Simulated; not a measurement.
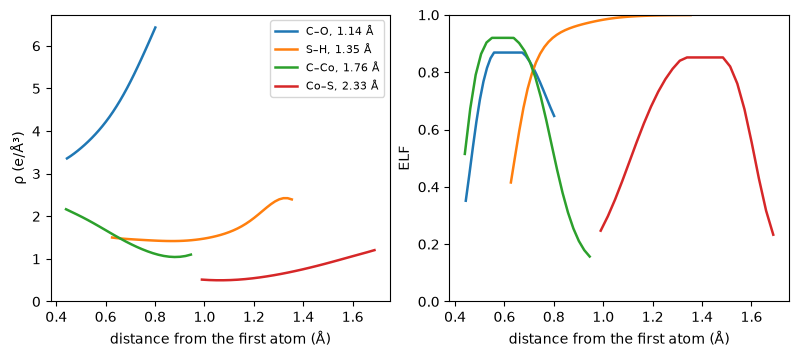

Figure 1: C4HCoO4S (Co(SH)(CO)4). Total electron density and electron localisation function along straight lines between neighbouring atoms. The curves leave out the atomic cores.

Geometry: r2SCAN-D4/def2-SVP; not at a stationary point (largest force 1.7 eV/Å).

Level of theory: RKS PBE0-D4/def2-TZVP.

```yaml
atoms:
  - { symbol: Co, position_ang: [0.1155, 0.0001, -0.1430] }
  - { symbol: S, position_ang: [-0.1011, 0.0742, 2.1744] }
  - { symbol: H, position_ang: [-1.4518, 0.0160, 2.2407] }
  - { symbol: C, position_ang: [0.0382, -0.0675, -1.8982] }
  - { symbol: O, position_ang: [-0.0154, -0.1121, -3.0419] }
  - { symbol: C, position_ang: [1.9125, 0.0861, 0.0398] }
  - { symbol: O, position_ang: [3.0489, 0.1405, 0.1636] }
  - { symbol: C, position_ang: [-0.7181, 1.5822, -0.0145] }
  - { symbol: O, position_ang: [-1.2417, 2.5972, 0.0920] }
  - { symbol: C, position_ang: [-0.5767, -1.6352, 0.1027] }
  - { symbol: O, position_ang: [-1.0103, -2.6816, 0.2842] }
```

What can be read from the curves?

C–O (1.14 Å): ρ is about 4 e/Å³ halfway; the ELF peaks at about 0.85 between the atoms: a multiple bond.
S–H (1.35 Å): ρ is about 1.5 e/Å³ halfway; the ELF climbs to about 1 towards the hydrogen, as it does in any bond to H.
C–Co (1.76 Å): ρ is about 1 e/Å³ halfway; the ELF peaks at about 0.90 in the valence shell of C, 0.5 Å from its nucleus, and is about 0.25 at the midpoint.
Co–S (2.33 Å): the density is about 0.53 e/Å³ at the midpoint; the ELF peaks at about 0.85 in the valence shell of S, 1.0 Å from its nucleus, and is about 0.60 at the midpoint.

The PBE0-D4/def2-TZVP single point behind this (11 atoms in its input) took 22 s (wall time) on 4 threads of Arm Neoverse V1. Command: `dft run in.yaml --threads 4 --pin off --events-out ev --progress --plain --max-ram 4787MiB`. The host was shared, so the time is rough. The program was a development build.
